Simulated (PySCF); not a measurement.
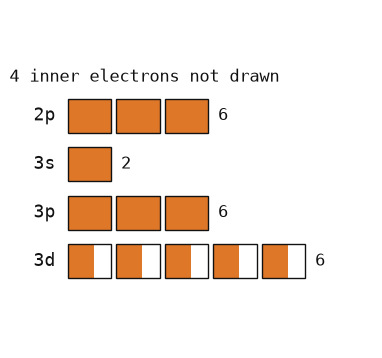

Fig. 1: The outer shells of the nominal configuration: a box for each of the 2l + 1 orbitals, shaded by the share of the shell that is filled, with the electron count at the right.

Atomic calculation for Mn⁺

- system: Mn⁺, configuration 1s2 2s2 2p6 3s2 3p6 3d6, multiplicity 5.
- method: unrestricted LDA, def2-TZVPPD, non-relativistic, point nucleus (PySCF)

Input file:
```python
from pyscf import gto, scf, dft, mp, cc
import basis_set_exchange as bse
mol = gto.M(atom="Mn 0 0 0", charge=1, spin=4, symmetry="D2h",
            basis=gto.basis.parse(bse.get_basis("def2-TZVPPD", elements=["Mn"], fmt="nwchem")))
mf = dft.UKS(mol, xc="LDA,VWN")
mf.irrep_nelec = {'Ag': (5, 3), 'B1g': (1, 1), 'B2g': (1, 0), 'B3g': (1, 0), 'B1u': (2, 2), 'B2u': (2, 2), 'B3u': (2, 2)}
mf.kernel()
```

The script is an equivalent of what the driver set up; the driver started from orbitals of its own, so the log can be shorter than this script's would be, and it computed the properties (radii, ⟨L²⟩, response) afterwards. It held the occupations shell by shell, which the script's counts by irreducible representation don't always enforce.

Hardware: 1 CPU thread, shared host.

Output (extracts):
```
damping factor = 0
level_shift factor = 0
DIIS = <class 'pyscf.scf.diis.CDIIS'>
diis_start_cycle = 1
diis_space = 10
diis_damp = 0
SCF conv_tol = 1e-09
SCF conv_tol_grad = None
number electrons alpha = 14  beta = 10
XC functionals = LDA,VWN
    P. A. M. Dirac.,  Math. Proc. Cambridge Philos. Soc. 26, 376 (1930)
    F. Bloch.,  Z. Phys. 57, 545 (1929)
    S. H. Vosko, L. Wilk, and M. Nusair.,  Can. J. Phys. 58, 1200 (1980)
cycle= 1 E= -1148.27274046215  delta_E= -0.00816  |g|= 0.191  |ddm|= 0.217
cycle= 2 E= -1148.24209876139  delta_E= 0.0306  |g|= 0.426  |ddm|= 0.226
cycle= 3 E= -1148.28221358008  delta_E= -0.0401  |g|= 0.0253  |ddm|= 0.14
cycle= 4 E= -1148.2824009582  delta_E= -0.000187  |g|= 0.00113  |ddm|= 0.0113
cycle= 5 E= -1148.28240127214  delta_E= -3.14e-07  |g|= 5.03e-05  |ddm|= 0.000539
cycle= 6 E= -1148.2824012737  delta_E= -1.56e-09  |g|= 1.67e-05  |ddm|= 8.64e-05
cycle= 7 E= -1148.28240127377  delta_E= -6.48e-11  |g|= 8.45e-07  |ddm|= 5.71e-06
converged SCF energy = -1148.28240127377  <S^2> = 6.0042902  2S+1 = 5.0017158
```

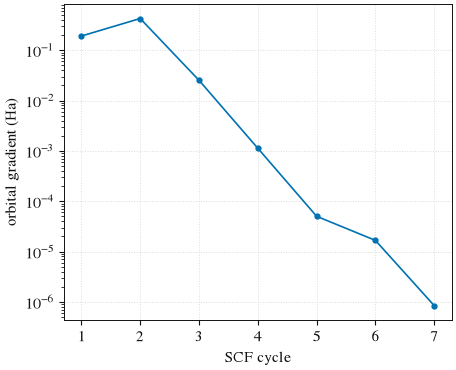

Fig. 2: Convergence: orbital gradient against the SCF cycle. The residual comes down, with one marked jump up, by a factor of about 2, at step 2. It goes from 0.19 to 8.4×10⁻⁷ in 7 steps.

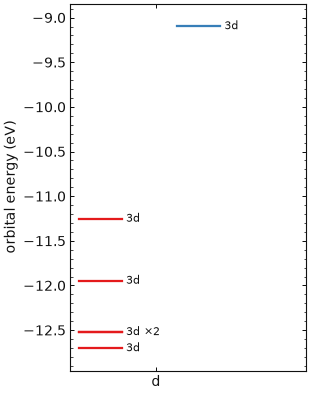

Fig. 3: Orbital energies of the mean field, from the top down to −12.7 eV, by angular momentum, α spin at the left of each column and β at the right; ×n counts the orbitals under one label. Empty levels that the record names by l alone aren't drawn. The highest filled orbital is 3d β at −9.09 eV, the lowest empty one s α at −10.8 eV.

Summary:

| quantity | value |
| --- | --- |
| outcome | converged |
| total energy | −1148.2824 hartree |
| kinetic energy | 1148.0836 hartree |
| ⟨S²⟩ | 6.004 |
| ⟨L²⟩ | 6.02 |
| SCF iterations | 7 |

Remarks:

The driver held the occupations shell by shell, and empty s and d levels lie below the filled 3d. The script shown fixes the counts by irreducible representation only, so by itself it can fall to another configuration. This is not the ground configuration of the species.
